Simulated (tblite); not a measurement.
## Polarizability calculation, with input and output: SiHIClF

- system: SiHIClF, SMILES F[SiH](Cl)I
- method: GFN1-xTB, R-SCC (tblite 0.8.0)

The geometry comes from this level: PBE0-D4/def2-TZVP.

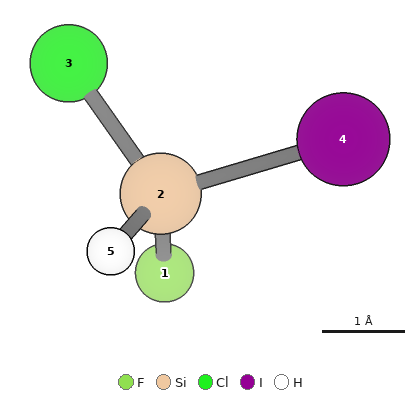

Figure 1. The structure as given in the input (ball-and-stick view, seen at a tilt; atoms are numbered from 1 in the order of the input). Bond lengths as drawn: Cl–Si 2.03 Å, F–Si 1.58 Å, H–Si 1.47 Å and I–Si 2.41 Å.

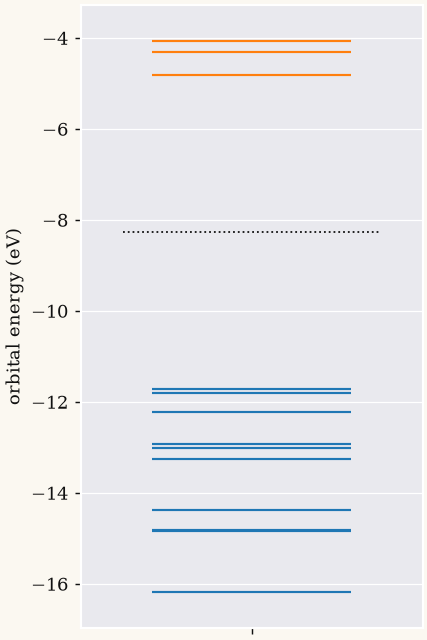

Figure 2. Orbital energies near the frontier; the dotted line parts filled from empty levels, and levels within 0.02 eV of each other stand side by side. Highest filled −11.71 eV, lowest empty −4.82 eV, 6.89 eV apart.

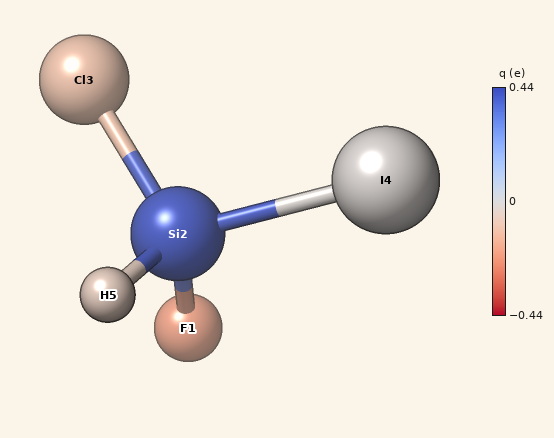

Figure 3. Mulliken charges, as the colour of each atom (ball-and-stick view, seen at a tilt; atoms are numbered from 1 in the order of the input). By element: F −0.24, Si +0.42, Cl −0.11, I −0.01 and H −0.05 e.

These pictures come from the run below.

### Input file (xtb_job.py)
```python
# GFN1-xTB finite-field polarizability
import json
import numpy as np
from tblite.interface import Calculator
from tblite.library import ffi
from tblite.interface import symbols_to_numbers

symbols = list(map(str, np.loadtxt("geom.xyz", skiprows=2, usecols=0, dtype=str, ndmin=1)))
numbers = np.array(symbols_to_numbers(symbols))
positions = np.loadtxt("geom.xyz", skiprows=2, usecols=(1, 2, 3), ndmin=2) / 0.5291772

def dipole(field):
    calc = Calculator("GFN1-xTB", numbers, positions, charge=0, uhf=0)
    calc.set("verbosity", 0)
    calc.set("accuracy", 0.01)
    calc.add("electric-field", ffi.new("double[3]", list(field)))
    return calc.singlepoint()

F = 0.001  # field step, atomic units
res = dipole([0.0, 0.0, 0.0])
alpha = np.array([(dipole(F * v).get('dipole') - dipole(-F * v).get('dipole')) / (2 * F) for v in np.eye(3)])
print(f"E = {res.get('energy'):.8f} Eh")
print("polarizability tensor (bohr^3)")
for row in alpha:
    print("".join(f"{v:12.4f}" for v in row))
w = np.linalg.eigvalsh((alpha + alpha.T) / 2)
print("principal values", np.round(w, 3), " isotropic %.3f" % w.mean())
out = {k: np.asarray(res.get(k)).tolist() for k in ("energy", "gradient", "charges", "dipole", "orbital-energies", "orbital-occupations")}
out.update(symbols=symbols, positions=(positions * 0.529177210903).tolist(), alpha=alpha.tolist())
json.dump(out, open("results.json", "w"))
```

### File geom.xyz
```
5

F      0.628700     0.411200    -1.476500
Si     0.076700     0.132900    -0.017600
Cl     1.476700    -0.929700     0.994200
I     -1.981700    -1.108800    -0.196200
H     -0.150500     1.420800     0.654700
```

Launch command:
```bash
python xtb_job.py
```

### Output
```
E = -15.95164418 Eh
polarizability tensor (bohr^3)
    105.1467      5.4326      7.6670
      5.4328     87.5381     -2.8185
      7.6670     -2.8184     82.4078
principal values [ 78.     88.658 108.434]  isotropic 91.698
```

### Summary

```tsv
quantity	value
outcome	converged
total energy	−15.951644 hartree
basis functions	33
largest force	0.792 eV/Å
HOMO	−11.71 eV
LUMO	−4.82 eV
dipole moment	1.29 D
hardware	1 thread of Intel Xeon @ 2.70GHz, 189 GiB of memory available, shared host
peak memory	0.067 GiB
```

Run time: the tblite run behind this (5 atoms in its input) took 0.37 s (wall time) on one thread of Intel Xeon at 2.7 GHz. The machine was shared with other jobs, which can slow a run.
